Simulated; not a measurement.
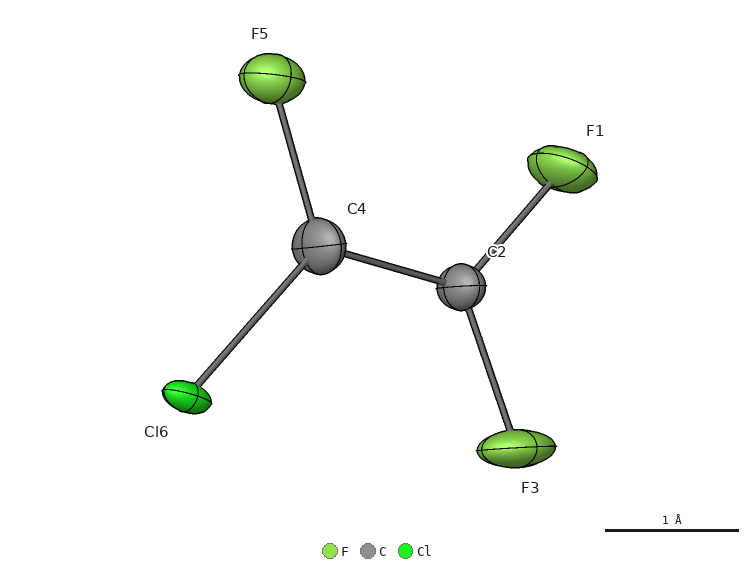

Displacement ellipsoids at the 50 % level, enlarged 3 times, from the internal vibrations of the free molecule (harmonic, no overall translation or rotation; no half-axis is drawn under 0.075 Å). Vibrations computed with RKS PBE0-D4/def2-TZVP. Temperature: 298 K.

Which atom has the largest mean-square displacement?

Answer. F3, with U_eq = 0.0031 Å².

Give the displacement parameters, one line for each set of equivalent atoms.

```
atom  U_eq (Å²)   rms amplitudes (Å)
  F1     0.0030  0.033, 0.054, 0.071
  C2     0.0018  0.035, 0.038, 0.053
  F3     0.0031  0.031, 0.060, 0.068
  C4     0.0024  0.033, 0.046, 0.064
  F5     0.0026  0.041, 0.055, 0.055
 Cl6     0.0012  0.025, 0.031, 0.045
```

The PBE0-D4/def2-TZVP vibrational analysis behind this (6 atoms in its input) took 66 s of wall time on 4 threads of Arm Neoverse V1. The host was shared, so the time is rough. The program was a development build.
